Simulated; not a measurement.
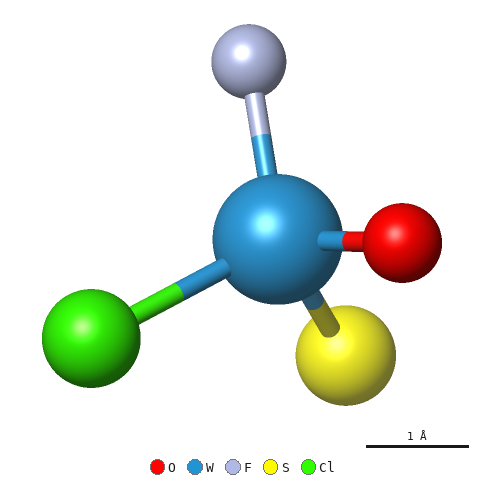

The picture shows the input geometry.

Input:

```yaml
crystal:
  periodic: [false, false, false]
  atoms:
    - {symbol: O, position_ang: [-0.351179, -0.512547, 1.622846]}
    - {symbol: W, position_ang: [0.070454, -0.064574, 0.051301]}
    - {symbol: F, position_ang: [1.777775, -0.663208, -0.315747]}
    - {symbol: S, position_ang: [-1.302524, -0.997493, -1.266409]}
    - {symbol: Cl, position_ang: [-0.144628, 2.164123, -0.133291]}
basis:
  gaussian: {orbitals: def2-SVP}
hamiltonian: {xc: {name: BLYP}, dispersion: d4}
md: {timestep: 2 fs, n_steps: 50, ensemble: nvt_langevin, temperature: 700, initial_velocities: maxwell_boltzmann, friction: 0.01, seed: 709}
```

It was started with:

```sh
dft run in.yaml --threads 4 --pin off --events-out ev --progress --plain --max-ram 10444MiB
```

Output (its end):

```
mean field -29941.83302369 eV, -1100.3420683173 hartree, gradient 8.2e-6 eV, S^2 0.000000; 0 other end points of the search recorded, 0 dependent functions left out
the calculation of the forces begins
reference -29941.83340097 eV, -1100.3420821821 hartree; 32, 32 occupied and 64, 64 virtual orbitals, 998 factors
998 factors; their error is unknown
mean field -29941.83302369 eV, -1100.3420683173 hartree, gradient 8.1e-6 eV, S^2 0.000000; 1 other end points of the search recorded, 0 dependent functions left out
the calculation of the forces begins
reference -29941.83340097 eV, -1100.3420821821 hartree; 32, 32 occupied and 64, 64 virtual orbitals, 998 factors
md step    50: t =   100.00 fs  T =   931.0 K  F+E_penalty+E_count = -29942.21924626 eV  E_kin = 0.601705 eV  (32 SCF iters, 11 dispersion substeps)
Total energy: -29942.21962354 eV, -1100.3562755998 hartree
Atom 0 at    -0.511223    -0.666566     1.552150 Å, force     0.646117     0.502483     0.287597 eV/Å
Atom 1 at     0.001414    -0.009872     0.038992 Å, force    -1.246947    -2.344480    -1.323665 eV/Å
Atom 2 at     1.737435    -0.431756    -0.586400 Å, force    -0.097998    -0.038026     0.415544 eV/Å
Atom 3 at    -1.415871    -1.037895    -1.304259 Å, force     0.918835     0.586327     0.428492 eV/Å
Atom 4 at    -0.497940     2.140367    -0.261149 Å, force    -0.220007     1.293695     0.192032 eV/Å
Dipole moment:     0.143911     0.306624    -0.041551 e Å
```

Self-consistency was reached.

Timing: the run behind this (5 atoms in its input) needed 47 s on 4 threads of Arm Neoverse V2. The host was shared, so the time is rough. The program was a development build.
